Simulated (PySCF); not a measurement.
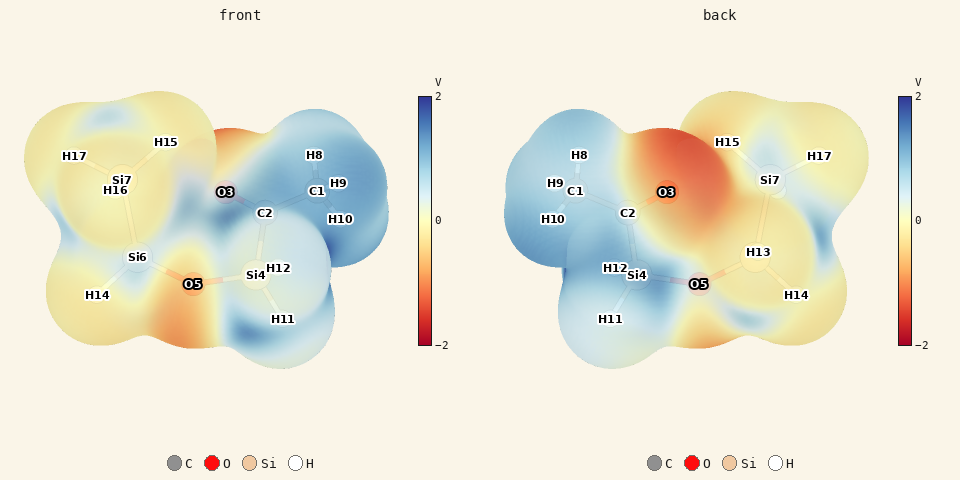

C$_{2}$H$_{10}$O$_{2}$Si$_{3}$ (SMILES CC(=O)[SiH2]O[SiH2][SiH3]). The electrostatic potential painted on the density surface at 0.002 e/bohr³, seen from the front and from behind; red is negative and blue positive.

Geometry: PBE0-D3(BJ)/def2-SVP.

These are results of wB97X-D/def2-SVPD, SCF density, gas phase (PySCF), not measurements.

```yaml
atoms:
  - { symbol: C, position_ang: [-2.8123, -0.4564, 0.7700] }
  - { symbol: C, position_ang: [-1.4508, -0.3122, 0.1545] }
  - { symbol: O, position_ang: [-0.6102, -1.1860, 0.2357] }
  - { symbol: Si, position_ang: [-0.9162, 1.2770, -0.8137] }
  - { symbol: O, position_ang: [0.6256, 0.9882, -1.3079] }
  - { symbol: Si, position_ang: [1.8400, -0.1656, -1.2092] }
  - { symbol: Si, position_ang: [2.6550, -0.3603, 0.9827] }
  - { symbol: H, position_ang: [-2.8974, -1.4217, 1.2885] }
  - { symbol: H, position_ang: [-2.9937, 0.3698, 1.4772] }
  - { symbol: H, position_ang: [-3.5860, -0.3797, -0.0119] }
  - { symbol: H, position_ang: [-1.8263, 1.5006, -1.9755] }
  - { symbol: H, position_ang: [-0.9820, 2.4613, 0.0937] }
  - { symbol: H, position_ang: [1.4049, -1.4727, -1.7823] }
  - { symbol: H, position_ang: [2.9503, 0.3544, -2.0672] }
  - { symbol: H, position_ang: [1.5792, -0.6493, 1.9772] }
  - { symbol: H, position_ang: [3.3269, 0.9195, 1.3762] }
  - { symbol: H, position_ang: [3.6764, -1.4541, 1.0403] }
```

Question: Which sites attract a positive test charge, and which a negative one?

Answer: A positive charge is drawn to the negative regions and a negative charge to the positive ones. The most negative region (about −1.4 V) lies over O3, the most positive (about +1.7 V) over Si4. O3 is a likely acceptor of a hydrogen bond.

Run time: a run of the TDDFT wB97X-D/def2-SVPD calculation behind this (17 atoms in its input) needed 3.4 min of wall time on one thread of Arm Neoverse V2, with a peak memory of 1.3 GiB. The host was shared with other jobs.
